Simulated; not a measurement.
Run report: GeCl$_{2}$F$_{2}$, molecular dynamics (part 2 of 2)

GeCl$_{2}$F$_{2}$, SMILES [F][Ge]([F])([Cl])[Cl]; UKS r2SCAN/6-31G*. The geometry comes from this level: PBE0-D4/def2-TZVP.

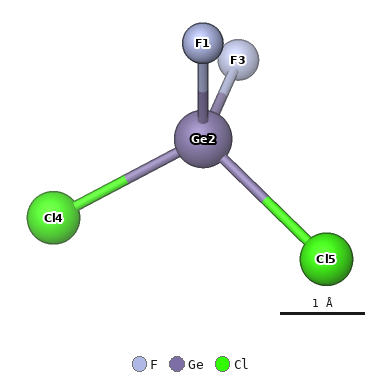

Fig. 1: The geometry at step 21 of the log (ball-and-stick view, seen at a tilt; atoms are numbered from 1 in the order of the input).

## Trajectory as extended XYZ, continued
```
5
Properties=species:S:1:pos:R:3:forces:R:3 step=11 time_fs=11.0 energy=-86988.53114 temperature=654.2
F     1.2167   -1.1992    0.5808   -0.4189   0.2490  -0.4981
Ge    0.0265   -0.0832    0.0060    0.5736   1.1079   3.0593
F    -0.8837    0.2694    1.4991    0.8834  -0.2734  -1.5808
Cl   -1.2989   -0.7876   -1.3722   -0.8466  -0.6737  -1.0773
Cl    1.0140    1.7027   -0.6457   -0.1915  -0.4099   0.0969
5
Properties=species:S:1:pos:R:3:forces:R:3 step=12 time_fs=12.0 energy=-86988.53572 temperature=640.3
F     1.2247   -1.1935    0.5823   -0.4054   0.2220  -0.5021
Ge    0.0291   -0.0850    0.0068    0.5653   1.0988   2.9867
F    -0.8791    0.2614    1.4988    0.8506  -0.2458  -1.5196
Cl   -1.3043   -0.7876   -1.3664   -0.8260  -0.6742  -1.0622
Cl    1.0094    1.7022   -0.6503   -0.1845  -0.4008   0.0972
5
Properties=species:S:1:pos:R:3:forces:R:3 step=13 time_fs=13.0 energy=-86988.54779 temperature=739.3
F     1.2329   -1.1879    0.5820   -0.3845   0.1867  -0.4970
Ge    0.0313   -0.0868    0.0084    0.5436   1.0700   2.8256
F    -0.8744    0.2521    1.4971    0.7945  -0.2081  -1.4132
Cl   -1.3109   -0.7878   -1.3619   -0.7737  -0.6570  -1.0148
Cl    1.0050    1.7013   -0.6548   -0.1799  -0.3917   0.0994
5
Properties=species:S:1:pos:R:3:forces:R:3 step=14 time_fs=14.0 energy=-86988.56441 temperature=767.4
F     1.2418   -1.1819    0.5803   -0.3618   0.1472  -0.4856
Ge    0.0334   -0.0886    0.0110    0.5203   1.0275   2.5924
F    -0.8688    0.2423    1.4949    0.7171  -0.1642  -1.2720
Cl   -1.3176   -0.7883   -1.3588   -0.6965  -0.6260  -0.9399
Cl    1.0010    1.6999   -0.6598   -0.1792  -0.3845   0.1051
5
Properties=species:S:1:pos:R:3:forces:R:3 step=15 time_fs=15.0 energy=-86988.58171 temperature=884.2
F     1.2524   -1.1753    0.5777   -0.3465   0.1122  -0.4711
Ge    0.0358   -0.0900    0.0144    0.4653   0.9649   2.3231
F    -0.8643    0.2321    1.4934    0.6468  -0.1234  -1.1360
Cl   -1.3245   -0.7891   -1.3575   -0.5853  -0.5774  -0.8295
Cl    0.9972    1.6985   -0.6651   -0.1803  -0.3763   0.1136
5
Properties=species:S:1:pos:R:3:forces:R:3 step=16 time_fs=16.0 energy=-86988.59722 temperature=810.2
F     1.2638   -1.1689    0.5745   -0.3560   0.0986  -0.4645
Ge    0.0378   -0.0911    0.0179    0.4297   0.8734   2.0448
F    -0.8611    0.2209    1.4913    0.5736  -0.0816  -0.9893
Cl   -1.3316   -0.7896   -1.3574   -0.4665  -0.5255  -0.7131
Cl    0.9931    1.6973   -0.6697   -0.1808  -0.3649   0.1221
5
Properties=species:S:1:pos:R:3:forces:R:3 step=17 time_fs=17.0 energy=-86988.61088 temperature=723.6
F     1.2749   -1.1641    0.5711   -0.3846   0.1022  -0.4642
Ge    0.0394   -0.0924    0.0213    0.4368   0.7584   1.7570
F    -0.8583    0.2100    1.4876    0.4817  -0.0373  -0.8091
Cl   -1.3380   -0.7898   -1.3581   -0.3588  -0.4801  -0.6092
Cl    0.9890    1.6952   -0.6731   -0.1750  -0.3432   0.1256
5
Properties=species:S:1:pos:R:3:forces:R:3 step=18 time_fs=18.0 energy=-86988.62332 temperature=918.1
F     1.2862   -1.1595    0.5677   -0.4224   0.1114  -0.4661
Ge    0.0410   -0.0937    0.0246    0.4750   0.6028   1.4332
F    -0.8552    0.1984    1.4819    0.3580   0.0164  -0.5767
Cl   -1.3440   -0.7904   -1.3592   -0.2527  -0.4358  -0.5087
Cl    0.9856    1.6909   -0.6753   -0.1579  -0.2948   0.1183
5
Properties=species:S:1:pos:R:3:forces:R:3 step=19 time_fs=19.0 energy=-86988.63239 temperature=917.4
F     1.2979   -1.1539    0.5647   -0.4583   0.1173  -0.4674
Ge    0.0427   -0.0944    0.0282    0.5233   0.4184   1.0743
F    -0.8514    0.1858    1.4759    0.2090   0.0780  -0.3075
Cl   -1.3501   -0.7919   -1.3603   -0.1402  -0.3872  -0.4025
Cl    0.9826    1.6855   -0.6770   -0.1337  -0.2265   0.1031
5
Properties=species:S:1:pos:R:3:forces:R:3 step=20 time_fs=20.0 energy=-86988.63567 temperature=895.6
F     1.3098   -1.1486    0.5613   -0.5040   0.1318  -0.4712
Ge    0.0443   -0.0950    0.0318    0.6013   0.2243   0.7189
F    -0.8474    0.1735    1.4699    0.0494   0.1392  -0.0217
Cl   -1.3560   -0.7939   -1.3605   -0.0400  -0.3440  -0.3099
Cl    0.9796    1.6799   -0.6782   -0.1067  -0.1513   0.0840
5
Properties=species:S:1:pos:R:3:forces:R:3 step=21 time_fs=21.0 energy=-86988.63255 temperature=809.0
F     1.3216   -1.1436    0.5575   -0.5660   0.1589  -0.4795
Ge    0.0456   -0.0950    0.0349    0.7220   0.0182   0.3628
F    -0.8438    0.1619    1.4630   -0.1249   0.2008   0.2899
Cl   -1.3620   -0.7955   -1.3600    0.0465  -0.3075  -0.2340
Cl    0.9772    1.6744   -0.6787   -0.0777  -0.0704   0.0609
5
Properties=species:S:1:pos:R:3:forces:R:3 step=22 time_fs=22.0 energy=-86988.62402 temperature=705.8
F     1.3327   -1.1383    0.5539   -0.6160   0.1748  -0.4830
Ge    0.0470   -0.0949    0.0381    0.8452  -0.1625  -0.0003
F    -0.8402    0.1511    1.4566   -0.3042   0.2591   0.6058
Cl   -1.3679   -0.7964   -1.3595    0.1296  -0.2722  -0.1626
Cl    0.9759    1.6697   -0.6784   -0.0545   0.0007   0.0400
5
Properties=species:S:1:pos:R:3:forces:R:3 step=23 time_fs=23.0 energy=-86988.61152 temperature=627.6
F     1.3436   -1.1332    0.5496   -0.6608   0.1866  -0.4837
Ge    0.0488   -0.0948    0.0407    0.9642  -0.3258  -0.3409
F    -0.8362    0.1411    1.4507   -0.4754   0.3097   0.9050
Cl   -1.3729   -0.7967   -1.3595    0.2035  -0.2411  -0.0992
Cl    0.9752    1.6654   -0.6780   -0.0315   0.0706   0.0188
5
Properties=species:S:1:pos:R:3:forces:R:3 step=24 time_fs=24.0 energy=-86988.59510 temperature=641.9
F     1.3550   -1.1286    0.5441   -0.7176   0.2059  -0.4848
Ge    0.0506   -0.0947    0.0429    1.0986  -0.4932  -0.6738
F    -0.8317    0.1326    1.4449   -0.6464   0.3542   1.2025
Cl   -1.3773   -0.7969   -1.3601    0.2708  -0.2132  -0.0390
Cl    0.9745    1.6607   -0.6783   -0.0053   0.1462  -0.0049
5
Properties=species:S:1:pos:R:3:forces:R:3 step=25 time_fs=25.0 energy=-86988.57300 temperature=770.3
F     1.3681   -1.1237    0.5388   -0.8087   0.2453  -0.4968
Ge    0.0519   -0.0948    0.0450    1.2730  -0.6792  -0.9927
F    -0.8260    0.1247    1.4404   -0.8212   0.3934   1.5002
Cl   -1.3818   -0.7968   -1.3612    0.3337  -0.1882   0.0214
Cl    0.9733    1.6554   -0.6787    0.0232   0.2287  -0.0321
5
Properties=species:S:1:pos:R:3:forces:R:3 step=26 time_fs=26.0 energy=-86988.54649 temperature=787.0
F     1.3826   -1.1181    0.5333   -0.9220   0.2951  -0.5139
Ge    0.0527   -0.0949    0.0468    1.4583  -0.8799  -1.2810
F    -0.8200    0.1172    1.4370   -0.9863   0.4245   1.7796
Cl   -1.3861   -0.7966   -1.3629    0.3913  -0.1667   0.0812
Cl    0.9708    1.6494   -0.6794    0.0586   0.3269  -0.0659
5
Properties=species:S:1:pos:R:3:forces:R:3 step=27 time_fs=27.0 energy=-86988.51706 temperature=927.7
F     1.3976   -1.1127    0.5261   -1.0350   0.3409  -0.5226
Ge    0.0538   -0.0949    0.0490    1.6126  -1.0938  -1.5603
F    -0.8144    0.1103    1.4345   -1.1376   0.4476   2.0411
Cl   -1.3906   -0.7965   -1.3652    0.4555  -0.1413   0.1502
Cl    0.9678    1.6428   -0.6794    0.1044   0.4466  -0.1083
5
Properties=species:S:1:pos:R:3:forces:R:3 step=28 time_fs=28.0 energy=-86988.48563 temperature=908.5
F     1.4132   -1.1082    0.5174   -1.1534   0.3933  -0.5265
Ge    0.0556   -0.0946    0.0514    1.7353  -1.3171  -1.8111
F    -0.8097    0.1030    1.4326   -1.2616   0.4625   2.2679
Cl   -1.3955   -0.7968   -1.3666    0.5256  -0.1121   0.2221
Cl    0.9647    1.6364   -0.6793    0.1542   0.5733  -0.1524
5
Properties=species:S:1:pos:R:3:forces:R:3 step=29 time_fs=29.0 energy=-86988.45734 temperature=712.7
F     1.4272   -1.1037    0.5082   -1.2404   0.4251  -0.5192
Ge    0.0576   -0.0947    0.0536    1.8230  -1.4879  -2.0287
F    -0.8060    0.0951    1.4314   -1.3597   0.4721   2.4555
Cl   -1.4000   -0.7985   -1.3666    0.5854  -0.0863   0.2799
Cl    0.9616    1.6313   -0.6798    0.1918   0.6771  -0.1874
5
Properties=species:S:1:pos:R:3:forces:R:3 step=30 time_fs=30.0 energy=-86988.43650 temperature=652.6
F     1.4388   -1.0980    0.4993   -1.2721   0.4147  -0.4971
Ge    0.0599   -0.0955    0.0554    1.8312  -1.5888  -2.1981
F    -0.8031    0.0878    1.4308   -1.4209   0.4738   2.5798
Cl   -1.4048   -0.8014   -1.3658    0.6443  -0.0601   0.3326
Cl    0.9594    1.6272   -0.6798    0.2175   0.7604  -0.2172
```

The run was set up as follows.

## Input
```yaml
crystal:
  periodic: [false, false, false]
  atoms:
    - {symbol: F, position_ang: [1.142657, -1.227895, 0.501652]}
    - {symbol: Ge, position_ang: [0.015499, -0.035648, 0.038586]}
    - {symbol: F, position_ang: [-0.895010, 0.325083, 1.434012]}
    - {symbol: Cl, position_ang: [-1.255206, -0.819118, -1.433547]}
    - {symbol: Cl, position_ang: [1.041959, 1.683877, -0.582204]}
basis:
  gaussian: {orbitals: "6-31G*"}
magnetization: {spin_polarized: true, initial_magnetization: 0}
hamiltonian: {xc: {name: r2SCAN}}
md: {timestep: 1 fs, n_steps: 30, ensemble: nvt_langevin, temperature: 1500, initial_velocities: maxwell_boltzmann, friction: 0.01, seed: 504}
```

Run as:
```bash
dft run in.yaml --threads 4 --pin off --events-out ev --progress --plain --max-ram 10444MiB
```

## Key numbers

| quantity | value |
| --- | --- |
| outcome | finished |
| mean temperature over the second half | 793 K |
| trajectory | 30 steps, 30 fs |
| ensemble | nvt_langevin |
| temperature in the input | 1500 K |
| time step | 1 fs |
| potential energy (last step) | −86988.4365 eV |
| SCF solution under orbital rotations (last step) | stable |
| largest force (length of the vector) (last step) | 3.272 eV/Å |
| dipole moment (last step) | 0.67 D |
| hardware | 4 threads of Arm Neoverse V2, 23 GiB of memory available, shared host |
| wall time | 1.9 min (CPU time 7.2 min) |
| peak memory | 0.24 GiB |

## Notes

So short a trajectory is not equilibrated. The logged temperature at the start can lie below the typed one, since it is counted over all degrees of freedom. The mean temperature stays far from the 1500 K of the thermostat over the second half: the run isn't equilibrated.
